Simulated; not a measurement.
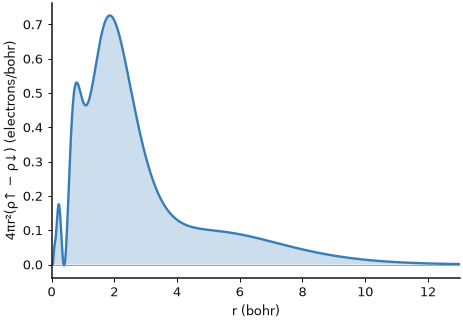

The In²⁺ ion in the configuration [Kr] 4d9.5 4f0.5 5s1 (4d: 5 up, 4.5 down, 4f: 0.5 up, 0 down, 5s: 1 up, 0 down). Theory: scalar-relativistic Kohn-Sham, BLYP, spin-polarised, spherical densities, point nucleus (computed with the in-house radial solver).

The plot shows the radial spin density.

Describe it and give its main numbers.

The curve integrates to 2 unpaired electrons, held by 4d (+0.5), 4f (+0.5) and 5s (+1). Its largest value, 0.726 electrons/bohr, lies near r = 1.9 bohr. Regions of the opposite sign are negligible.

Time and hardware: the run behind this needed 0.24 s (wall time) on one thread of Arm Neoverse V2. The host was shared with other jobs, which can slow a run.
